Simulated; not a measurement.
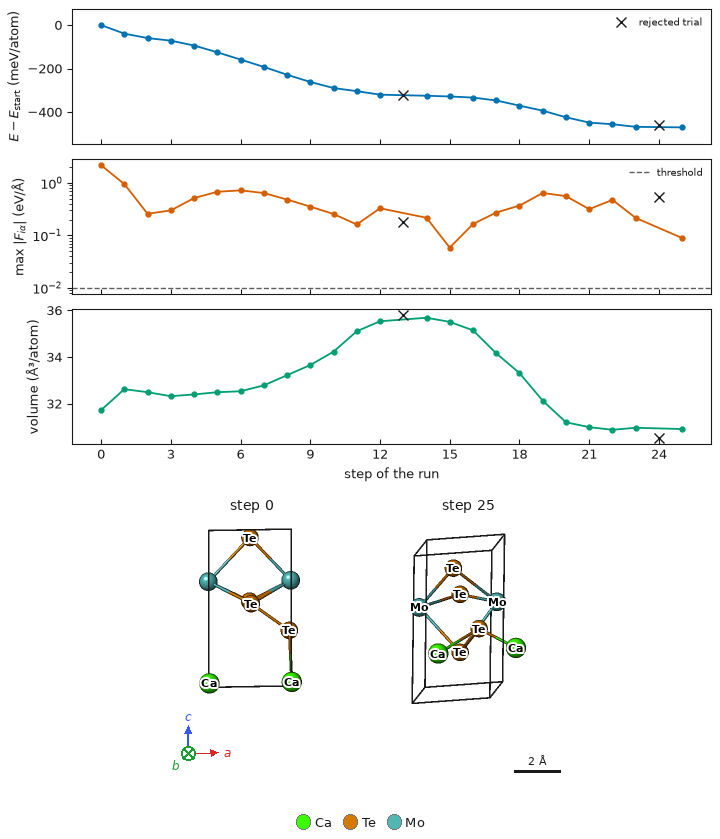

First and last geometry of a relaxation of solid CaTe₄Mo (built on the LaZn4Ni-187 type type), with the history of the run. Style: ball-and-stick. Shown: the cell of the calculation, reduced to other axes, along the b axis. Lengths and directions refer to the drawn axes.

Case: shaken.

The calculation used an electronic-structure code, DFT, PBEsol, plane waves, PAW. Set-up: plane-wave cutoff 420 eV; k-point mesh 6 × 6 × 6; occupations fermi dirac; smearing width 0.05 eV; no spin polarisation; cell and atoms relaxed; force threshold 0.01 eV/Å; at most 120 steps.

Q: Read the history and describe the run.

A: The run was cut off at its time limit before the relaxation converged, so the last structure is only a point on the way. The largest moves relative to the cell, 1.81 Å, are those of Ca and Te atoms. By element the largest moves are Te 1.81 Å, Ca 1.80 Å, Mo 0.45 Å. Cell: a 3.585 → 3.395 Å (−5.3 %), b 7.782 → 8.289 Å (+6.5 %), c 7.812 → 7.269 Å (−7.0 %), α 60.9° → 67.0°, β 88.7° → 87.3°, γ 89.1° → 97.6°. Volume −2.6 %. Near-neighbour distances that change, for instance: Ca–Te 4.383 → 7.454 Å, Ca–Te 4.378 → 7.300 Å, Ca–Te 4.296 → 7.150 Å, Ca–Te 5.562 → 3.039 Å. New bonds form, among them: Ca–Te (5.56 → 3.04 Å). Bond angles that change, for instance: Te–Te–Mo 171.2° → 114.7°, Te–Te–Mo 102.2° → 115.1°, Te–Mo–Te 85.7° → 75.8°. The space group stays P1 (No. 1). The energy falls by 471 meV per atom in 23 accepted moves (25 points after the start). The largest force component goes from 2.2 to 0.089 eV/Å. The pressure goes from 3.35 to −0.32 GPa. The line search rejected the trial steps at points 13, 24 of the run. The run took 25 min on 2 threads of Arm Neoverse V1 (shared host), peak memory 1.3 GiB.
